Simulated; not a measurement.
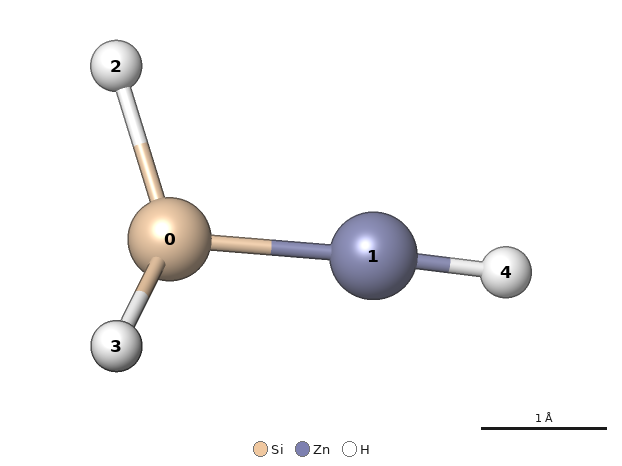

The picture shows the input geometry. Atoms are numbered from 0, in the order of the input.

Input file:

```yaml
crystal:
  periodic: [false, false, false]
  atoms:
    - {symbol: Si, position_ang: [-0.148813, -0.653644, -0.186359]}
    - {symbol: Zn, position_ang: [0.392382, 0.902777, -0.081760]}
    - {symbol: H, position_ang: [-1.597570, -0.667416, -0.424403]}
    - {symbol: H, position_ang: [0.565816, -1.499207, 0.780169]}
    - {symbol: H, position_ang: [0.788185, 1.917490, -0.087646]}
basis:
  gaussian: {orbitals: def2-SVP}
magnetization: {spin_polarized: true, initial_magnetization: 1}
hamiltonian: {xc: pbe, dispersion: d4}
relax: {f_tol: 0.03, max_steps: 250}
```

It was started with:

```sh
dft run in.yaml --threads 2 --pin off --events-out ev --progress --plain --max-ram 4352MiB
```

Output (its end):

```
728 factors; their error is unknown
mean field -56323.27137774 eV, -2069.8420458476 hartree, gradient 2.0e-5 eV, S^2 0.754057; 1 other end points of the search recorded, 0 dependent functions left out
the calculation of the forces begins
reference -56323.27141965 eV, -2069.8420473876 hartree; 24, 23 occupied and 40, 41 virtual orbitals, 728 factors
Total energy: -56323.35226018 eV, -2069.8450182221 hartree
Atom 0 at    -0.251173    -0.912964    -0.180365 Å, force     0.004404     0.013902     0.001362 eV/Å
Atom 1 at     0.561775     1.283442    -0.121307 Å, force    -0.007066    -0.010228     0.005963 eV/Å
Atom 2 at    -1.731698    -1.162456    -0.341758 Å, force     0.004359     0.000130     0.000003 eV/Å
Atom 3 at     0.290274    -1.941222     0.783873 Å, force    -0.001491     0.002448    -0.003232 eV/Å
Atom 4 at     1.130822     2.733200    -0.140441 Å, force    -0.000205    -0.006252    -0.004096 eV/Å
Dipole moment:     0.025254     0.078027     0.008580 e Å
```

Cost: the run behind this (5 atoms in its input) took 12 s (wall time) on 2 threads of Arm Neoverse V2. The host was shared with other jobs. The program was a development build.
